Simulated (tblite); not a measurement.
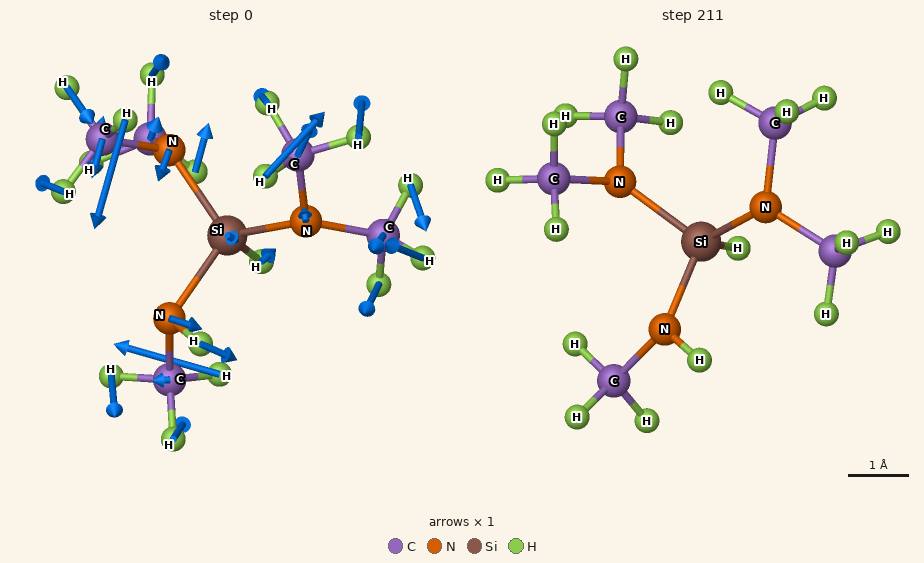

The structure of C5H17N3Si before (left) and after (right) a relaxation, at one scale. The blue arrows give the displacements, at their true length.

A ball-and-stick model, seen at a tilt.

Level of theory: tblite, GFN2-xTB geometry optimisation, gas phase. 

Q: What changed between the two?

A: The largest move after the best rigid fit is that of an H atom, 1.96 Å. By element the largest moves are H 1.96 Å, C 1.00 Å, N 0.62 Å, Si 0.33 Å. Among the contacts that change: N–Si 1.794 → 1.720 Å, N–Si 1.771 → 1.718 Å, H–N 1.059 → 1.007 Å, C–H 1.126 → 1.098 Å. Among the angles between lasting bonds that change: C–N–Si 109.3° → 122.0°, Si–N–H 107.0° → 117.9°, N–Si–H 104.9° → 114.8°. Among other motions, groups turn about C–N by about 70°, N–Si by about 55°. Over 211 geometry steps the energy falls by 27.7 kcal/mol. The run took 3.8 s on 1 thread of Arm Neoverse N1, on a shared host.
